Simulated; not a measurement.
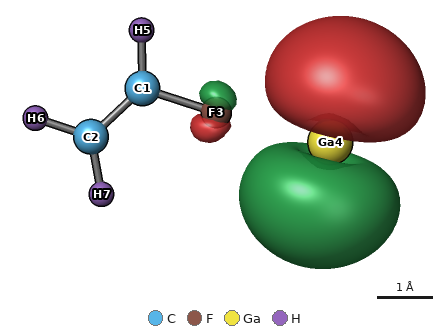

The picture shows: C2H3FGa (charge +1). The LUMO at ±0.1 Å⁻³ᐟ² (green and red are the two phases), seen across its widest extent.

Geometry: B3LYP-D3(BJ)/6-311G**.

Method: isolated molecule in a Gaussian basis; Kohn-Sham density functional theory, functional PBE0.

```xyz
7

C    -2.8071   -0.6374    0.3869
C    -2.4881   -1.2256   -0.7367
F    -1.7564   -0.2218    1.2724
Ga   -0.2802    0.1148    2.9007
H    -3.7556   -0.3708    0.8237
H    -3.2860   -1.5323   -1.4014
H    -1.4643   -1.4145   -1.0315
```

> What is the character of this orbital?

It lies mainly on Ga4 (about 95 %). Its energy is −7.03 eV.

The run behind this (7 atoms in its input) took 3 s on 2 threads of Intel Xeon 6975P-C (Granite Rapids). The host was shared, and the program was a development build.
